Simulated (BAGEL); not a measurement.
# C2H5Al (SMILES [H][Al]([H])[CH]=C): PBE0/def2-SVPD (density fitting with qzvpp-jkfit)

What is the energy change on altering one bond length of C2H5Al at PBE0/def2-SVPD (density fitting with qzvpp-jkfit)? 

Program for the calculation: BAGEL 1.2.2.

### 1 Starting point

The species is C2H5Al (8 atoms), meant as a singlet with charge 0. SMILES: `[H][Al]([H])[CH]=C`. Geometry: a GFN2-xTB relaxation, a rough one for these elements and not checked as a minimum.

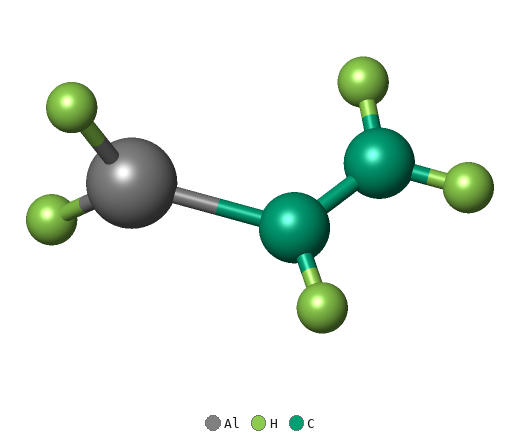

The structure, seen from a chosen angle (aluminium grey, hydrogen green, carbon teal).

### 2 The energy at PBE0/def2-SVPD (density fitting with qzvpp-jkfit)

input.json

```json
{ "bagel" : [

{
  "title" : "molecule",
  "basis" : "def2-svpd.json",
  "df_basis" : "qzvpp-jkfit",
  "angstrom" : "true",
  "geometry" : [
    { "atom" : "Al", "xyz" : [       0.757880,       1.243210,      -0.412700 ] },
    { "atom" : "H", "xyz" : [       2.305620,       1.330790,      -0.372710 ] },
    { "atom" : "H", "xyz" : [       0.067510,       2.631930,      -0.426090 ] },
    { "atom" : "C", "xyz" : [      -0.236320,      -0.470400,      -0.432500 ] },
    { "atom" : "C", "xyz" : [      -0.683170,      -1.072300,       0.678100 ] },
    { "atom" : "H", "xyz" : [      -0.464670,      -1.005660,      -1.362180 ] },
    { "atom" : "H", "xyz" : [      -0.522550,      -0.646370,       1.659470 ] },
    { "atom" : "H", "xyz" : [      -1.224290,      -2.011190,       0.668610 ] }
  ]
},

{
  "title" : "ks",
  "xc_func" : "pbe0",
  "charge" : 0
},

{
  "title" : "print",
  "file" : "orbitals.molden",
  "orbitals" : "true"
}

]}
```

The basis set def2-SVPD is read from a file made from the Basis Set Exchange's data (not shown).

Launch:

```bash
$ BAGEL_NUM_THREADS=1 BAGEL input.json > input.out
```

Output:

```text
* using 1 threads per process

  ===============================================================
  ===============================================================

  *** Geometry ***

  { "atom" : "Al", "xyz" : [      1.432186,      2.349326,     -0.779890 ] },
  { "atom" : "H", "xyz" : [      4.356990,      2.514829,     -0.704320 ] },
  { "atom" : "H", "xyz" : [      0.127575,      4.973627,     -0.805193 ] },
  { "atom" : "C", "xyz" : [     -0.446580,     -0.888927,     -0.817307 ] },
  { "atom" : "C", "xyz" : [     -1.291004,     -2.026353,      1.281423 ] },
  { "atom" : "H", "xyz" : [     -0.878099,     -1.900422,     -2.574147 ] },
  { "atom" : "H", "xyz" : [     -0.987476,     -1.221462,      3.135944 ] },
  { "atom" : "H", "xyz" : [     -2.313573,     -3.800598,      1.263490 ] },

  Number of auxiliary basis functions:      368

  Since a DF basis is specified, we compute 2- and 3-index integrals:
    o Being stored without compression. Storage requirement is 0.032 GB

  Number of basis functions:      104
  Number of electrons      :       30

    * METHOD: MOLECULE                             0.14

  *** Kohn-Sham DFT ***

    * Removing 13129 points whose weight is below 1.00e-10
    * Grid points: 106119

  === Nuclear Repulsion ===
    83.0463275303

       - DIIS with orbital gradients will be used.

  === KS iteration (pbe0 / def2-svpd.json) ===
      0       -299.74006107          0.10409539           0.39
      1       -300.76442904          0.10078271           0.37
      2       -302.31858120          0.10957647           0.37
      3       -319.67313531          0.04486074           0.37
      4       -321.12695055          0.01569005           0.37
      5       -321.13247728          0.01587966           0.37
      6       -321.23944447          0.00335516           0.37
      7       -321.24180474          0.00274864           0.37
      8       -321.24393998          0.00188001           0.37
      9       -321.24535402          0.00012532           0.37
     10       -321.24536061          0.00002417           0.37
     11       -321.24536083          0.00000333           0.37
     12       -321.24536084          0.00000183           0.37
     13       -321.24536084          0.00000059           0.37
     14       -321.24536084          0.00000009           0.37
     15       -321.24536084          0.00000002           0.37
     16       -321.24536084          0.00000001           0.37
    * SCF iteration converged.

    * Permanent dipole moment:
           (    0.143931,     0.245519,     0.013495) a.u.

    * METHOD: KS                                   6.81

    * METHOD: PRINT                                0.02

  ===============================================================
```

It took 7.2 s on 1 thread of Arm Neoverse V2, shared host; peak memory 0.49 GiB.

### 3 The distorted shape at the same level

dft.json

```json
{ "bagel" : [

{
  "title" : "molecule",
  "basis" : "def2-svpd.json",
  "df_basis" : "qzvpp-jkfit",
  "angstrom" : true,
  "geometry" : [
    { "atom" : "Al", "xyz" : [       1.103078,       0.548824,      -0.406005 ] },
    { "atom" : "H", "xyz" : [       2.650818,       0.636404,      -0.366015 ] },
    { "atom" : "H", "xyz" : [       0.067510,       2.631930,      -0.426090 ] },
    { "atom" : "C", "xyz" : [       0.108878,      -1.164786,      -0.425805 ] },
    { "atom" : "C", "xyz" : [      -0.337972,      -1.766686,       0.684795 ] },
    { "atom" : "H", "xyz" : [      -0.119472,      -1.700046,      -1.355485 ] },
    { "atom" : "H", "xyz" : [      -0.177352,      -1.340756,       1.666165 ] },
    { "atom" : "H", "xyz" : [      -0.879092,      -2.705576,       0.675305 ] }
  ]
},

{
  "title" : "ks",
  "xc_func" : "pbe0",
  "charge" : 0
},

{
  "title" : "print",
  "file" : "orbitals.molden",
  "orbitals" : true
}

]}
```

The basis set def2-SVPD is read from a file made from the Basis Set Exchange's data (not shown).

Launch:

```bash
$ BAGEL_NUM_THREADS=1 BAGEL dft.json > dft.out
```

Output:

```text
* using 1 threads per process

  ===============================================================
  ===============================================================

  *** Geometry ***

  { "atom" : "Al", "xyz" : [      2.084515,      1.037127,     -0.767238 ] },
  { "atom" : "H", "xyz" : [      5.009320,      1.202629,     -0.691668 ] },
  { "atom" : "H", "xyz" : [      0.127575,      4.973627,     -0.805193 ] },
  { "atom" : "C", "xyz" : [      0.205750,     -2.201127,     -0.804655 ] },
  { "atom" : "C", "xyz" : [     -0.638675,     -3.338553,      1.294075 ] },
  { "atom" : "H", "xyz" : [     -0.225769,     -3.212621,     -2.561495 ] },
  { "atom" : "H", "xyz" : [     -0.335147,     -2.533662,      3.148596 ] },
  { "atom" : "H", "xyz" : [     -1.661243,     -5.112798,      1.276142 ] },

  Number of auxiliary basis functions:      368

  Since a DF basis is specified, we compute 2- and 3-index integrals:
    o Being stored without compression. Storage requirement is 0.032 GB

  Number of basis functions:      104
  Number of electrons      :       30

    * METHOD: MOLECULE                             0.14

  *** Kohn-Sham DFT ***

    * Removing 12633 points whose weight is below 1.00e-10
    * Grid points: 106615

  === Nuclear Repulsion ===
    81.1852925888

       - DIIS with orbital gradients will be used.

  === KS iteration (pbe0 / def2-svpd.json) ===
      0       -298.44572324          0.10207169           0.38
      1       -290.05216042          0.06317236           0.37
      2       -301.89463245          0.10653876           0.37
      3       -309.16994336          0.09918330           0.37
      4       -308.22172914          0.10323997           0.36
      5       -310.39938606          0.09790302           0.36
      6       -313.21338865          0.08495650           0.37
      7       -290.14711038          0.08962150           0.37
      8       -313.08977025          0.08588953           0.37
      9       -313.28935808          0.08214957           0.37
     10       -315.85840506          0.06164231           0.37
     11       -318.69255188          0.05477423           0.37
     12       -319.42986182          0.04549402           0.37
     13       -305.90442336          0.13778627           0.37
     14       -320.31156308          0.04233458           0.37
     15       -321.04464115          0.01726535           0.37
     16       -321.13589727          0.00957563           0.37
     17       -321.17850925          0.00447822           0.37
     18       -321.18700172          0.00159261           0.37
     19       -321.18905894          0.00023357           0.37
     20       -321.18909876          0.00005964           0.37
     21       -321.18910014          0.00000952           0.37
     22       -321.18910018          0.00000423           0.37
     23       -321.18910019          0.00000274           0.37
     24       -321.18910019          0.00000051           0.37
     25       -321.18910019          0.00000016           0.37
     26       -321.18910019          0.00000004           0.37
     27       -321.18910019          0.00000002           0.37
     28       -321.18910019          0.00000001           0.37
    * SCF iteration converged.

    * Permanent dipole moment:
           (   -0.118025,     0.879439,    -0.032394) a.u.

    * METHOD: KS                                  11.25

    * METHOD: PRINT                                0.02

  ===============================================================
```

It took 12 s on 1 thread of Arm Neoverse V2, shared host; peak memory 0.49 GiB.

### 4 What came out

Level: PBE0/def2-SVPD (density fitting with qzvpp-jkfit).

| quantity | value |
| --- | --- |
| first shape: total energy | -321.24536 Eh |
| first shape: dipole moment | 0.72 D |
| first shape: HOMO energy | -7.72 eV |
| first shape: LUMO energy | -1.48 eV |
| first shape: HOMO–LUMO gap | 6.24 eV |
| distorted shape: total energy | -321.18910 Eh |
| distorted shape: dipole moment | 2.26 D |
| distorted shape: HOMO energy | -6.96 eV |
| distorted shape: LUMO energy | -1.80 eV |
| distorted shape: HOMO–LUMO gap | 5.16 eV |
| energy change with the Al1–H3 bond stretched from 1.551 to 2.326 Å | 1.531 eV |

In words: With the Al1–H3 bond stretched from 1.551 to 2.326 Å the energy rises by 1.53 eV (35 kcal/mol). The first shape isn't relaxed at this level, so the change isn't measured from a minimum.
